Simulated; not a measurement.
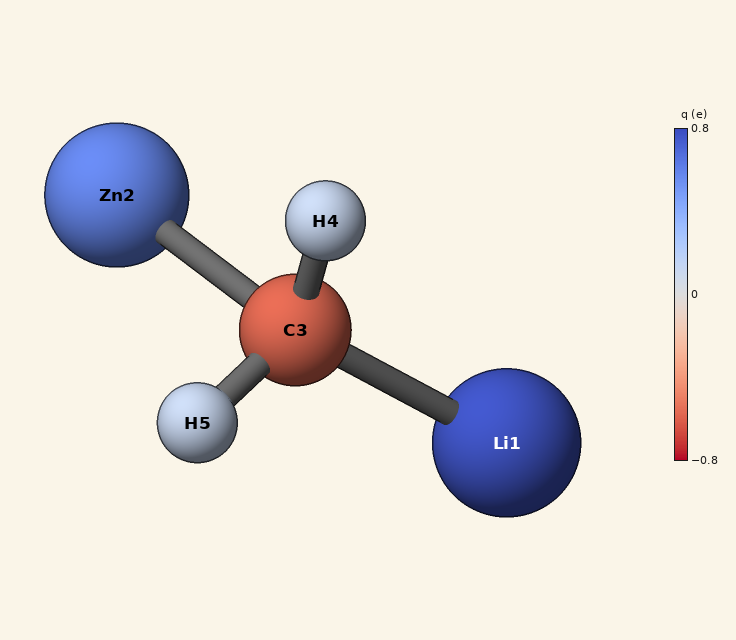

Atoms are coloured by their Mulliken charges. State: charge +1, singlet. The computed structure is the end point of a PBE-D4/def2-SVP optimisation. No frequency run is at hand to confirm it as a minimum. Level of theory: RKS PBE-D4/def2-SVP.

List the Mulliken charges.

```json
{"atom": "Li1", "value (e)": "0.76"}
{"atom": "Zn2", "value (e)": "0.57"}
{"atom": "C3", "value (e)": "−0.57"}
{"atom": "H4", "value (e)": "0.12"}
{"atom": "H5", "value (e)": "0.12"}
```

Mulliken values depend strongly on the basis set and can even reverse the polarity of a bond.

The run behind this (5 atoms in its input) took 27 s of wall time on 2 threads of Arm Neoverse V2. The host was shared, so the time is rough. The program was a development build.
